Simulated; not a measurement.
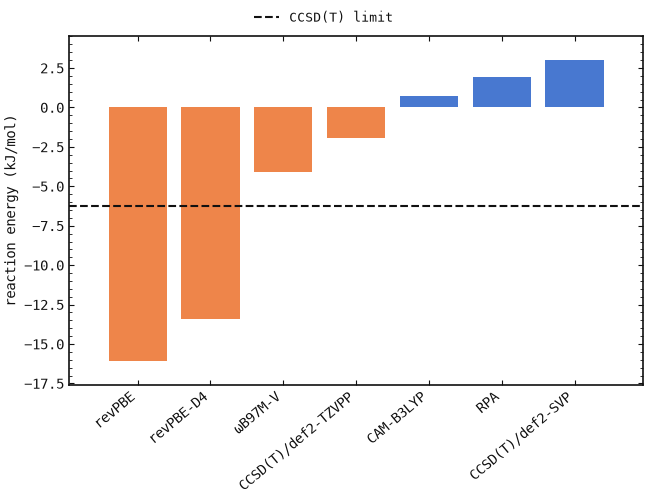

Electronic reaction energy of Si₂NH₇ ([SiH3]N[SiH3]) + CH₄Se (C[SeH]) → CH₆SeSi (C[Se][SiH3]) + SiNH₅ (N[SiH3]) (SMILES in brackets) at several levels (functionals in def2-TZVPP unless a basis is named), isolated molecules at PBE0-D4 triple-zeta geometries, minima by their frequencies, no zero-point or thermal terms. The line is frozen-core CCSD(T) at the basis limit (MP2 extrapolated from triple and quadruple zeta, plus CCSD(T) less MP2 in a smaller set). RPA holds a correlation term that converges slowly with the basis, so part of the distance to the limit is basis error. No dispersion term is added to revPBE and CAM-B3LYP. The distance of CCSD(T)/def2-TZVPP and CCSD(T)/def2-SVP to the limit includes basis error. The limit lies 4.3 kJ/mol from CCSD(T)/def2-TZVPP, so the line itself is uncertain by a part of that.

Which level comes closest to the line (CCSD(T) limit), and which misses most?

Closest ωB97M-V (−4.1 kJ/mol), against −6.2 kJ/mol; farthest revPBE (−16.1 kJ/mol).

Give the values.

| level | kJ/mol | less CCSD(T) limit |
| --- | --- | --- |
| revPBE | −16.1 | −9.9 |
| revPBE-D4 | −13.4 | −7.2 |
| ωB97M-V | −4.1 | 2.2 |
| CCSD(T)/def2-TZVPP | −1.9 | 4.3 |
| CAM-B3LYP | 0.7 | 7.0 |
| RPA | 1.9 | 8.2 |
| CCSD(T)/def2-SVP | 3.0 | 9.3 |
| CCSD(T) limit | −6.2 | 0.0 |

Known limits of this run: no scalar relativity up to krypton; outer-core shells are correlated without core-valence functions, which makes the correlated values less sure.
